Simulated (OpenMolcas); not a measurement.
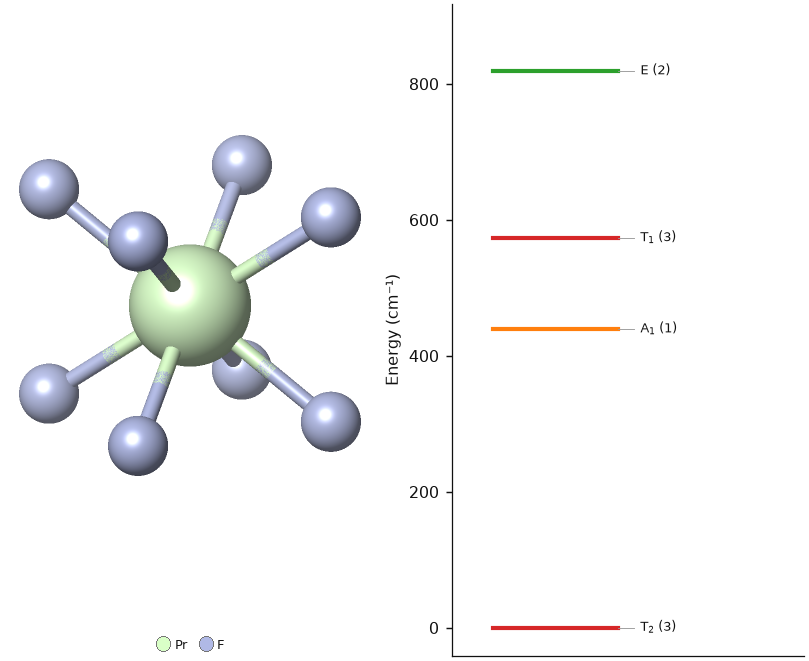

Pr³⁺ (4f²) as a dopant in CaF₂, a cluster with its 8 nearest F⁻ at 2.252 Å (cube) embedded in model potentials and point charges; the geometry was set, not optimised, and its levels. Labels give the representation in O, Td, D4 or D3 as the site allows (double group for half-integer spin) where it could be assigned and, in brackets, the degeneracy; spin-free states, where drawn, share the zero of the spin-orbit levels. Computed with OpenMolcas: state-averaged CASSCF, active space 2 electrons in the shell 4f, basis ANO-RCC-VDZP on all atoms, DKH2 scalar Hamiltonian, spin-orbit coupling by RASSI with atomic mean-field integrals.

What does the figure show?

The ground level is T₂, 3-fold degenerate, 98 % from states of spin multiplicity 3, effective J = 4.01, with |mJ| = 3 the largest share (58 %). The next level lies at 439 cm⁻¹ (A₁). The lowest J multiplet spreads over 819 cm⁻¹. The active orbitals hold 98 to 100 % metal character (Löwdin), and the Mulliken charge of the metal is +2.27.

Note: the geometry is set by hand, with no relaxation and no charge compensation.

The OpenMolcas run behind this (21 atoms in its input) took 36 s (wall time) on one thread of Arm Neoverse V1. The command was `OMP_NUM_THREADS=1 MOLCAS_MEM=2457 MOLCAS_PROJECT=a pymolcas a.inp > a.log`. The host was shared with other jobs.
